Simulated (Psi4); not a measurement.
# SiHBrO (SMILES O[Si]Br): wB97X-V/aug-cc-pVDZ

Aim: the vertical ionisation energy of SiHBrO at wB97X-V/aug-cc-pVDZ, from 2 runs. 

The results are computed with Psi4 1.11.

## (1) The system as given

SiHBrO: 4 atoms, total charge 0, spin state singlet. As SMILES, `O[Si]Br`. The shape is that of a PBE0-D4/def2-TZVP optimisation.

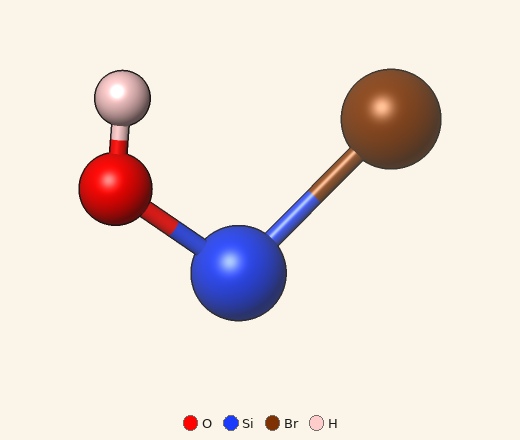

The structure, seen from a chosen angle (oxygen red, silicon blue, bromine brown, hydrogen pink).

## (2) A single-point energy at wB97X-V/aug-cc-pVDZ

Input file calc.inp:

```
memory 1600 mb

molecule geom {
  O
  Si 1 1.635526
  Br 2 2.28935 1 101.23745
  H 1 0.962708 2 120.67058 3 0.01005
  symmetry c1
}

set {
  basis                aug-cc-pVDZ
  reference            rks
  puream               true
  e_convergence        1e-09
  d_convergence        1e-08
  scf_type             pk
  dft_radial_points    99
  dft_spherical_points 590
}

e, wfn = energy('wb97x-v', return_wfn=True)
```

The run is started by

```console
psi4 -i calc.inp -o calc.out -n 1
```

calc.out:

```text
[...]
  Running in c1 symmetry.
[...]
  Nuclear repulsion =  211.840037672564478
[...]
  Multiplicity = 1
[...]
  Nalpha       = 29
  Nbeta        = 29
[...]
    Number of basis functions: 95
[...]
   @RKS iter   1: -2938.96301984306820   -1.76364e+00   8.81921e-03 DIIS/ADIIS
[...]
   @RKS iter  12: -2939.21008112545633   -1.36424e-12   4.70164e-09 DIIS
[...]
    Orbital Energies [Eh]
    ---------------------
    Doubly Occupied:
       1A   -482.674260     2A    -66.234012     3A    -62.553079
       4A    -56.358417     5A    -56.357276     6A    -56.356831
       7A    -19.276333     8A     -8.808802     9A     -6.634746
      10A     -6.629772    11A     -6.628277    12A     -5.463053
      13A     -3.815315    14A     -3.813412    15A     -3.808560
      16A     -2.753471    17A     -2.752253    18A     -2.751118
      19A     -2.747171    20A     -2.747108    21A     -1.176084
      22A     -0.902547    23A     -0.702468    24A     -0.570741
      25A     -0.500357    26A     -0.488139    27A     -0.409157
      28A     -0.405631    29A     -0.360538
[...]
  @RKS Final Energy: -2939.21008112545633
   => Energetics <=
    Nuclear Repulsion Energy =            211.8400376725644776
    One-Electron Energy =               -4509.1745012368583048
    Two-Electron Energy =                1451.3736000215492368
    DFT Exchange-Correlation Energy =     -93.4904477466264865
    Empirical Dispersion Energy =           0.0000000000000000
    VV10 Nonlocal Energy =                  0.2412301639148785
    Total Energy =                      -2939.2100811254558721
[...]
 Multipole Moments:
 ------------------------------------------------------------------------------------
     Multipole            Electronic (a.u.)      Nuclear  (a.u.)        Total (a.u.)
 ------------------------------------------------------------------------------------
 L = 1.  Multiply by 2.5417464519 to convert [e a0] to [Debye]
 Dipole X            :          0.0000502           -0.0001450           -0.0000948
 Dipole Y            :         -7.3186526            7.4216220            0.1029693
 Dipole Z            :          4.9440094           -5.3450119           -0.4010026
 Magnitude           :                                                    0.4140118
[...]
```

It took 76 s on 1 thread of Intel Xeon Platinum 8375C at 2.90GHz (Ice Lake), shared host; peak memory 0.96 GiB.

## (3) The doublet cation

Input file brhosi.xyz:

```xyz
4
BrHOSi
O     -0.885200     0.465100    -0.454500
Si    -0.590500    -0.799600     0.539800
Br     1.692600    -0.725200     0.691600
H     -0.161400     0.999400    -0.797200
```

Input file run.py:

```python
import psi4

psi4.set_memory(1600000000)
psi4.set_num_threads(1)
psi4.core.set_output_file('brhosi.out', False)

with open('brhosi.xyz') as f:
    atoms = ''.join(f.readlines()[2:])
m = psi4.geometry('1 2\n' + atoms + 'symmetry c1')

psi4.set_options({
    'basis': 'aug-cc-pVDZ',
    'reference': 'uks',
    'puream': True,
    'e_convergence': 1e-09,
    'd_convergence': 1e-08,
    'scf_type': 'pk',
    'dft_radial_points': 99,
    'dft_spherical_points': 590,
    'maxiter': 200,
})

energy_value = psi4.energy('wb97x-v', molecule=m)
print('E =', round(energy_value, 9))
for k, v in sorted(psi4.core.scalar_variables().items()):
    print(f'{k:45s} {v:18.10f}')
```

The run is started by

```console
python run.py
```

brhosi.out:

```text
[...]
  Running in c1 symmetry.
[...]
  Nuclear repulsion =  211.840014137076139
[...]
  Multiplicity = 2
[...]
  Nalpha       = 29
  Nbeta        = 28
[...]
    Number of basis functions: 95
[...]
   @UKS iter   1: -2938.56909539230537   -1.36972e+00   8.73110e-03 DIIS/ADIIS
[...]
   @UKS iter  17: -2938.84566536619741   -4.09273e-12   5.72413e-09 DIIS
[...]
   @S^2 Observed:                7.623041432E-01
[...]
    Orbital Energies [Eh]
    ---------------------
    Alpha Occupied:
       1A   -482.933581     2A    -66.542123     3A    -62.810722
       4A    -56.618613     5A    -56.614137     6A    -56.613944
       7A    -19.505688     8A     -9.065731     9A     -6.897912
      10A     -6.883097    11A     -6.882607    12A     -5.765394
      13A     -4.118014    14A     -4.116315    15A     -4.112830
      16A     -3.014720    17A     -3.010972    18A     -3.010668
      19A     -2.999384    20A     -2.999371    21A     -1.400967
      22A     -1.152563    23A     -0.938688    24A     -0.810425
      25A     -0.728057    26A     -0.721775    27A     -0.650218
      28A     -0.640012    29A     -0.634323
    Alpha Virtual:
[...]
  @UKS Final Energy: -2938.84566536619741
   => Energetics <=
    Nuclear Repulsion Energy =            211.8400141370761389
    One-Electron Energy =               -4494.2784858242357586
    Two-Electron Energy =                1436.6927780853250169
    DFT Exchange-Correlation Energy =     -93.3386890442711206
    Empirical Dispersion Energy =           0.0000000000000000
    VV10 Nonlocal Energy =                  0.2387172799085675
    Total Energy =                      -2938.8456653661978635
[...]
 Multipole Moments:
 ------------------------------------------------------------------------------------
     Multipole            Electronic (a.u.)      Nuclear  (a.u.)        Total (a.u.)
 ------------------------------------------------------------------------------------
 L = 1.  Multiply by 2.5417464519 to convert [e a0] to [Debye]
 Dipole X            :          6.6852584           -8.2434265           -1.5581681
 Dipole Y            :         -2.8058761            2.7469021           -0.0589740
 Dipole Z            :          2.7573916           -2.8548365           -0.0974449
 Magnitude           :                                                    1.5623256
[...]
```

The script printed:

```text
E = -2938.845665366
CURRENT ENERGY                                  -2938.8456653662
CURRENT REFERENCE ENERGY                        -2938.8456653662
DD SOLVATION ENERGY                                 0.0000000000
DFT FUNCTIONAL TOTAL ENERGY                     -2938.8456653662
DFT TOTAL ENERGY                                -2938.8456653662
DFT VV10 ENERGY                                     0.2387172799
DFT XC ENERGY                                     -93.3386890443
GRID ELECTRONS ALPHA                               28.9999999950
GRID ELECTRONS BETA                                27.9999999796
GRID ELECTRONS TOTAL                               56.9999999746
NUCLEAR REPULSION ENERGY                          211.8400141371
ONE-ELECTRON ENERGY                             -4494.2784858242
PCM POLARIZATION ENERGY                             0.0000000000
PE ENERGY                                           0.0000000000
SCF ITERATION ENERGY                            -2938.8456653662
SCF ITERATIONS                                     17.0000000000
SCF TOTAL ENERGY                                -2938.8456653662
TWO-ELECTRON ENERGY                              1436.6927780853
XC GRID RADIAL POINTS                              99.0000000000
XC GRID SPHERICAL POINTS                          590.0000000000
XC GRID TOTAL POINTS                           227051.0000000000
```

Wall time 100 s (1 thread of Intel Xeon Platinum 8375C at 2.90GHz (Ice Lake), shared host); peak memory 0.96 GiB.

## (4) Results

At wB97X-V/aug-cc-pVDZ:

| quantity | value |
| --- | --- |
| singlet SiHBrO: total energy | -2939.21008 Eh |
| singlet SiHBrO: dipole moment | 1.05 D |
| singlet SiHBrO: HOMO energy | -9.81 eV |
| singlet SiHBrO: LUMO energy | -0.24 eV |
| singlet SiHBrO: HOMO–LUMO gap | 9.57 eV |
| doublet cation: total energy | -2938.84567 Eh |
| doublet cation: HOMO energy (highest over α and β) | -17.13 eV |
| doublet cation: LUMO energy (lowest over α and β) | -10.08 eV |
| doublet cation: ⟨S²⟩ | 0.762 |
| vertical ionisation energy (to the doublet cation) | 9.916 eV |

In words: Removing an electron at fixed nuclei costs 9.92 eV (229 kcal/mol). The negative HOMO energy of the first species, 9.81 eV, lies 0.11 eV below that difference.
